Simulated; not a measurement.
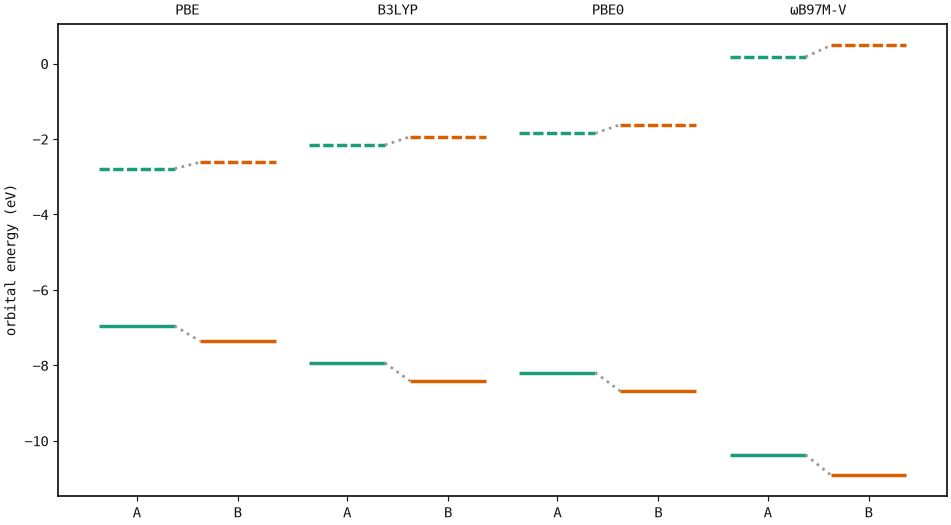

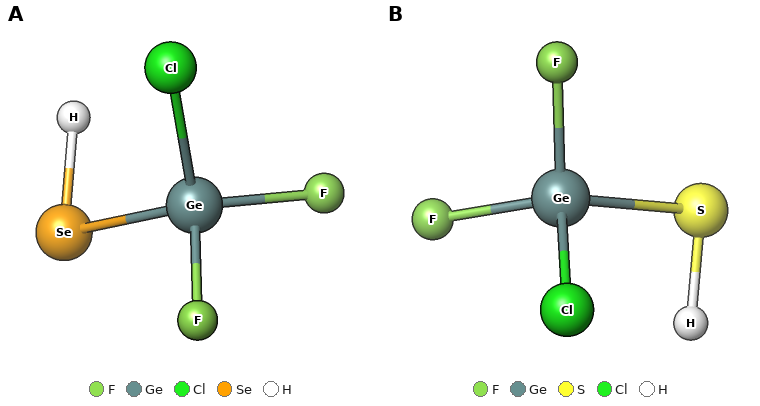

One change: A, GeHSeClF₂ (SMILES [F][Ge]([F])([Cl])[SeH]), becomes B, GeHSClF₂ (SMILES [F][Ge]([F])([SH])[Cl]). SeH on Ge is replaced by SH. HOMO (solid) and LUMO (dashed) computed in def2-TZVPP at PBE0-D4/def2-TZVP geometries, both minima by their frequencies, gas phase. Empty levels above zero depend strongly on the basis.

What does the change do to HOMO and LUMO?

Answer. PBE: the HOMO falls by 0.40 eV, the LUMO rises by 0.17 eV, and the separation goes from 4.17 to 4.73 eV. B3LYP: the HOMO falls by 0.48 eV, the LUMO rises by 0.22 eV, and the separation goes from 5.77 to 6.48 eV. PBE0: the HOMO falls by 0.50 eV, the LUMO rises by 0.23 eV, and the separation goes from 6.34 to 7.07 eV. ωB97M-V: the HOMO falls by 0.53 eV, the LUMO rises by 0.30 eV, and the separation goes from 10.55 to 11.38 eV.

Do the functionals agree on the effect?

Answer. They agree on the direction for both levels; the HOMO shift lies between −0.53 and −0.40 eV and the LUMO shift between 0.17 and 0.30 eV, while the separations themselves differ by up to 6.7 eV between functionals.
